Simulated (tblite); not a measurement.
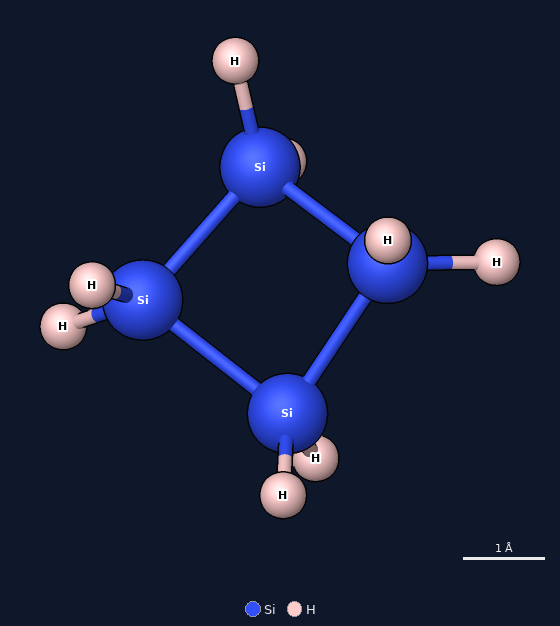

*The structure as given in the input (ball-and-stick view, seen at a tilt).*

Bond lengths as drawn: H–Si 1.48 to 1.50 Å and Si–Si 2.27 to 2.31 Å.

## Run report: Si4H8, geometry relaxation

Si4H8, SMILES [SiH2]1[SiH2][SiH2][SiH2]1, computed with GFN2-xTB geometry optimisation, gas phase (tblite 0.8.0).

### Input
```
{"job": {"xc": "GFN2-xTB", "basis": "xTB", "kind": "relax"}, "charge": 0, "multiplicity": 1}
Si     0.006400    -1.245300     0.997300
Si    -1.573400    -0.136500    -0.265300
Si     0.005400     1.504800    -0.515400
Si     1.571900    -0.118100    -0.239500
H     -0.016600    -0.828300     2.435500
H      0.001400    -2.721800     0.817800
H     -1.880700    -0.841100    -1.534300
H     -2.779400     0.277600     0.500700
H      0.008600     2.144000    -1.862900
H     -0.021600     2.494600     0.600500
H      2.770700     0.298400     0.538400
H      1.908600    -0.828800    -1.499100
```

The first line tells a small driver script what to run in tblite; the rest is the geometry in Å.

Hardware: 1 CPU thread, shared host.

Launch command:
```bash
OMP_NUM_THREADS=1 python <driver script> task.json out
```

### Log
```
step      E/eV     max force
  0    -296.58961    1.470
  1    -296.67976    0.606
  2    -296.72958    0.496
  3    -296.76539    0.572
  4    -296.87211    0.940
  5    -296.94540    0.765
  6    -296.97494    0.342
  7    -296.98412    0.173
  8    -296.98894    0.189
  9    -296.99310    0.212
 10    -296.99685    0.162
 11    -296.99916    0.107
 12    -297.00118    0.119
 13    -297.00377    0.166
 14    -297.00609    0.152
 15    -297.00722    0.084
 16    -297.00773    0.049
 17    -297.00828    0.071
 18    -297.00929    0.129
 19    -297.01115    0.205
 20    -297.01423    0.250
 21    -297.01903    0.225
 22    -297.02688    0.265
 23    -297.04639    0.336
 24    -297.05670    0.718
 25    -297.07369    0.450
 26    -297.08556    0.348
 27    -297.09357    0.103
 28    -297.09466    0.086
 29    -297.09511    0.075
 30    -297.09553    0.079
 31    -297.09637    0.068
 32    -297.09733    0.075
 33    -297.09808    0.077
 34    -297.09859    0.056
 35    -297.09882    0.029
 36    -297.09882    0.029
 37    -297.09888    0.024
 38    -297.09904    0.029
 39    -297.09909    0.026
 40    -297.09914    0.011
 41    -297.09915    0.008
 42    -297.09916    0.008
 43    -297.09917    0.008
 44    -297.09918    0.010
 45    -297.09919    0.011
 46    -297.09919    0.011
 47    -297.09920    0.010
 48    -297.09921    0.008
 49    -297.09922    0.005
 50    -297.09923    0.004
 51    -297.09923    0.004
```

### Trajectory as extended XYZ (Å, eV, eV/Å), 12 frames, from step=0 to step=51
```
12
Properties=species:S:1:pos:R:3:forces:R:3 step=0 energy=-296.58961
Si    0.0064   -1.2453    0.9973   -0.1590  -1.0260   0.4640
Si   -1.5734   -0.1365   -0.2653   -1.0460   0.0050   0.3220
Si    0.0054    1.5048   -0.5154   -0.2040   1.2190  -0.7950
Si    1.5719   -0.1181   -0.2395    1.3690  -0.0950   0.2800
H    -0.0166   -0.8283    2.4355    0.0180  -0.3760  -0.4580
H     0.0014   -2.7218    0.8178    0.0150   0.2750   0.3940
H    -1.8807   -0.8411   -1.5343   -0.1750   0.1970   0.3390
H    -2.7794    0.2776    0.5007    0.0460  -0.2280  -0.4400
H     0.0086    2.1440   -1.8629    0.0060   0.1730   0.4840
H    -0.0216    2.4946    0.6005    0.0250  -0.1340  -0.5020
H     2.7707    0.2984    0.5384   -0.0460  -0.2230  -0.4340
H     1.9086   -0.8288   -1.4991    0.1520   0.2140   0.3460
12
Properties=species:S:1:pos:R:3:forces:R:3 step=4 energy=-296.87211
Si   -0.0085   -1.3125    0.9929    0.1150   0.4600  -0.5890
Si   -1.6217   -0.1254   -0.2152    0.5460   0.1220  -0.0180
Si   -0.0113    1.5500   -0.5837    0.1390  -0.8980   0.2400
Si    1.6361   -0.1145   -0.1910   -0.7650   0.1750   0.0380
H    -0.0144   -0.9048    2.3824   -0.0100  -0.1110   0.3910
H     0.0033   -2.7462    0.8963   -0.0070  -0.5600   0.1570
H    -1.9285   -0.8069   -1.4735   -0.2170  -0.0170  -0.0030
H    -2.8420    0.2506    0.4491   -0.5260   0.0390   0.0920
H     0.0088    2.2291   -1.8484   -0.0100   0.4500  -0.3950
H    -0.0181    2.5004    0.5163   -0.0070   0.3290   0.0180
H     2.8416    0.2751    0.4934    0.5060   0.0320   0.0830
H     1.9559   -0.7957   -1.4446    0.2370  -0.0210  -0.0150
12
Properties=species:S:1:pos:R:3:forces:R:3 step=9 energy=-296.99310
Si   -0.0011   -1.3368    0.9588   -0.0200  -0.0460   0.1520
Si   -1.6330   -0.1018   -0.1900   -0.0630  -0.0420  -0.0370
Si   -0.0001    1.5250   -0.6162   -0.0200   0.2110   0.0020
Si    1.6353   -0.0887   -0.1634    0.1390  -0.0500  -0.0540
H    -0.0145   -0.9736    2.3879    0.0010  -0.1010  -0.0080
H     0.0030   -2.8065    0.9621    0.0020   0.0560  -0.0110
H    -1.9906   -0.7896   -1.4390   -0.1060  -0.0080  -0.0150
H    -2.9246    0.2338    0.4212    0.0260  -0.0010  -0.0050
H     0.0067    2.3160   -1.8576    0.0010  -0.0600   0.0710
H    -0.0170    2.5400    0.4537    0.0050   0.0420  -0.0900
H     2.9189    0.2571    0.4642   -0.0590  -0.0090  -0.0170
H     2.0183   -0.7755   -1.4078    0.0940   0.0090   0.0120
12
Properties=species:S:1:pos:R:3:forces:R:3 step=13 energy=-297.00377
Si    0.0007   -1.3413    0.9723   -0.0290   0.0740  -0.1080
Si   -1.6409   -0.1031   -0.1967    0.0670  -0.0260   0.0240
Si    0.0024    1.5402   -0.6140   -0.0410  -0.1580   0.0280
Si    1.6452   -0.0896   -0.1713   -0.1080  -0.0280   0.0420
H    -0.0147   -1.0092    2.4048    0.0040  -0.0380   0.0370
H     0.0032   -2.8106    0.9687    0.0050   0.0350  -0.0350
H    -2.0315   -0.7912   -1.4406   -0.0320   0.0250   0.0370
H    -2.9340    0.2320    0.4185    0.0670   0.0070   0.0010
H     0.0060    2.3208   -1.8524    0.0050   0.0010  -0.0750
H    -0.0159    2.5714    0.4299    0.0060   0.0860   0.0300
H     2.9227    0.2538    0.4599    0.0080   0.0290   0.0420
H     2.0581   -0.7739   -1.4051    0.0480  -0.0070  -0.0250
12
Properties=species:S:1:pos:R:3:forces:R:3 step=18 energy=-297.00929
Si   -0.0026   -1.3331    0.9693    0.0010  -0.0560   0.0540
Si   -1.6364   -0.1085   -0.1986   -0.0090   0.0180   0.0270
Si   -0.0017    1.5326   -0.6085   -0.0020   0.1250  -0.0330
Si    1.6390   -0.0945   -0.1722    0.0660  -0.0010   0.0000
H    -0.0143   -1.0293    2.4133   -0.0010  -0.0240  -0.0580
H     0.0040   -2.8003    0.9519    0.0000  -0.0130  -0.0410
H    -2.0519   -0.7881   -1.4356   -0.0170  -0.0030  -0.0030
H    -2.9160    0.2367    0.4261   -0.0240   0.0260   0.0500
H     0.0064    2.3046   -1.8592   -0.0010  -0.0510   0.0050
H    -0.0145    2.5922    0.4215    0.0000  -0.0600  -0.0750
H     2.9097    0.2600    0.4710   -0.0150   0.0170   0.0330
H     2.0795   -0.7730   -1.4050    0.0010   0.0220   0.0400
12
Properties=species:S:1:pos:R:3:forces:R:3 step=23 energy=-297.04639
Si    0.0031   -1.3768    0.9133   -0.0300  -0.1110   0.0130
Si   -1.6396   -0.0656   -0.1324   -0.3040  -0.0970  -0.0780
Si    0.0078    1.5133   -0.6777   -0.1140  -0.0550  -0.0400
Si    1.6434   -0.0493   -0.1147    0.1780  -0.1390   0.0370
H    -0.0161   -1.3170    2.3808    0.0120   0.0630   0.0350
H     0.0079   -2.8231    0.6904    0.0070  -0.0900  -0.0830
H    -2.2959   -0.7143   -1.2908    0.1450   0.0600   0.0760
H    -2.8197    0.3486    0.6330    0.0070   0.0650   0.0920
H     0.0019    2.0921   -2.0090    0.0120   0.0650  -0.3290
H    -0.0027    2.7113    0.1536    0.0030   0.1520   0.1860
H     2.7923    0.3666    0.6790    0.1330   0.1180   0.1760
H     2.3189   -0.6866   -1.2517   -0.0490  -0.0310  -0.0850
12
Properties=species:S:1:pos:R:3:forces:R:3 step=27 energy=-297.09357
Si   -0.0011   -1.4417    0.8362    0.0210   0.0380  -0.0320
Si   -1.6635   -0.0245   -0.0444   -0.0470   0.0110  -0.0240
Si   -0.0033    1.4846   -0.7752    0.0530  -0.0850   0.0230
Si    1.6665   -0.0144   -0.0255   -0.0130   0.0540   0.0180
H    -0.0162   -1.5694    2.2985    0.0050  -0.0150   0.0310
H     0.0128   -2.8409    0.3868   -0.0090   0.0200  -0.0040
H    -2.4744   -0.6213   -1.1165    0.0120   0.0030  -0.0090
H    -2.6985    0.4802    0.8717    0.0580   0.0000   0.0000
H    -0.0001    1.8513   -2.2009   -0.0010  -0.0190   0.0610
H     0.0089    2.7877   -0.0969   -0.0190   0.0190  -0.0140
H     2.6672    0.4993    0.9269   -0.0670  -0.0190  -0.0500
H     2.5030   -0.5917   -1.0866    0.0080  -0.0080   0.0000
12
Properties=species:S:1:pos:R:3:forces:R:3 step=32 energy=-297.09733
Si   -0.0005   -1.4476    0.8177   -0.0020  -0.0020   0.0450
Si   -1.6673   -0.0149   -0.0298    0.0010  -0.0260  -0.0640
Si    0.0019    1.4691   -0.7882   -0.0230   0.0080   0.0180
Si    1.6662   -0.0022   -0.0086    0.0050  -0.0450  -0.0470
H    -0.0143   -1.6317    2.2786    0.0060  -0.0140  -0.0550
H     0.0119   -2.8258    0.3071   -0.0040   0.0140   0.0180
H    -2.5179   -0.5998   -1.0816    0.0240   0.0410   0.0580
H    -2.6432    0.5142    0.9321    0.0000  -0.0030  -0.0090
H     0.0002    1.7765   -2.2252    0.0070   0.0040   0.0160
H     0.0062    2.8002   -0.1629   -0.0110  -0.0090  -0.0240
H     2.6123    0.5308    0.9794    0.0150   0.0060  -0.0080
H     2.5457   -0.5696   -1.0446   -0.0190   0.0260   0.0520
12
Properties=species:S:1:pos:R:3:forces:R:3 step=37 energy=-297.09888
Si   -0.0025   -1.4552    0.8041    0.0100  -0.0030   0.0060
Si   -1.6689   -0.0087   -0.0180    0.0110   0.0060  -0.0080
Si    0.0005    1.4590   -0.8005    0.0010   0.0100   0.0030
Si    1.6671    0.0021    0.0062   -0.0100   0.0070  -0.0050
H    -0.0118   -1.6920    2.2536    0.0000  -0.0020   0.0110
H     0.0108   -2.8169    0.2549   -0.0040  -0.0140  -0.0070
H    -2.5579   -0.5751   -1.0428   -0.0010   0.0140   0.0190
H    -2.6070    0.5378    0.9729    0.0030  -0.0110  -0.0170
H     0.0017    1.7296   -2.2440    0.0050  -0.0100  -0.0130
H     0.0027    2.8110   -0.2263   -0.0100   0.0070   0.0120
H     2.5816    0.5547    1.0155   -0.0040  -0.0040  -0.0130
H     2.5849   -0.5470   -1.0018   -0.0020   0.0000   0.0110
12
Properties=species:S:1:pos:R:3:forces:R:3 step=41 energy=-297.09915
Si   -0.0008   -1.4569    0.8052   -0.0020   0.0010   0.0000
Si   -1.6655   -0.0078   -0.0189    0.0000  -0.0070   0.0030
Si    0.0007    1.4617   -0.8011    0.0010   0.0020   0.0010
Si    1.6652    0.0033    0.0052    0.0020  -0.0020   0.0010
H    -0.0117   -1.6926    2.2556    0.0020  -0.0030  -0.0040
H     0.0098   -2.8188    0.2540   -0.0020   0.0010   0.0030
H    -2.5589   -0.5724   -1.0395   -0.0020   0.0030  -0.0020
H    -2.6065    0.5359    0.9695    0.0010   0.0020   0.0020
H     0.0030    1.7272   -2.2459    0.0050  -0.0010  -0.0020
H     0.0003    2.8127   -0.2238   -0.0070   0.0030   0.0000
H     2.5809    0.5542    1.0131    0.0020   0.0050   0.0020
H     2.5846   -0.5472   -0.9995    0.0010  -0.0040  -0.0030
12
Properties=species:S:1:pos:R:3:forces:R:3 step=46 energy=-297.09919
Si   -0.0007   -1.4569    0.8050    0.0040  -0.0030  -0.0010
Si   -1.6653   -0.0091   -0.0185    0.0010   0.0100  -0.0040
Si    0.0008    1.4624   -0.8007   -0.0020  -0.0030  -0.0020
Si    1.6658    0.0032    0.0053    0.0000   0.0030  -0.0010
H    -0.0111   -1.6939    2.2549    0.0010  -0.0010   0.0020
H     0.0089   -2.8191    0.2547   -0.0010   0.0000  -0.0010
H    -2.5600   -0.5708   -1.0396   -0.0020  -0.0010  -0.0020
H    -2.6059    0.5360    0.9696    0.0010   0.0000   0.0030
H     0.0054    1.7265   -2.2464    0.0030   0.0000   0.0090
H    -0.0029    2.8139   -0.2236   -0.0040  -0.0050  -0.0050
H     2.5814    0.5557    1.0129    0.0000   0.0000  -0.0020
H     2.5848   -0.5487   -0.9997   -0.0020   0.0000   0.0030
12
Properties=species:S:1:pos:R:3:forces:R:3 step=51 energy=-297.09923
Si    0.0000   -1.4572    0.8047   -0.0030   0.0010   0.0000
Si   -1.6654   -0.0085   -0.0190   -0.0020  -0.0030   0.0010
Si    0.0006    1.4621   -0.8003    0.0010  -0.0010   0.0010
Si    1.6662    0.0038    0.0054   -0.0020  -0.0010   0.0020
H    -0.0103   -1.6951    2.2546    0.0010   0.0010   0.0000
H     0.0079   -2.8196    0.2550    0.0010   0.0000  -0.0030
H    -2.5611   -0.5693   -1.0400    0.0010   0.0010   0.0020
H    -2.6049    0.5363    0.9705    0.0020   0.0000   0.0000
H     0.0084    1.7258   -2.2454    0.0020   0.0000  -0.0030
H    -0.0069    2.8138   -0.2245   -0.0010   0.0000   0.0000
H     2.5820    0.5572    1.0122    0.0010  -0.0010  -0.0010
H     2.5846   -0.5500   -0.9991   -0.0010   0.0020   0.0020
```

### Key numbers

```tsv
quantity	value
outcome	converged
total energy	−297.0992 eV
wall time	0.59 s
peak memory	0.18 GiB
```

Hardware used: one thread of Intel Xeon Platinum 8259CL. The machine was shared with other jobs.
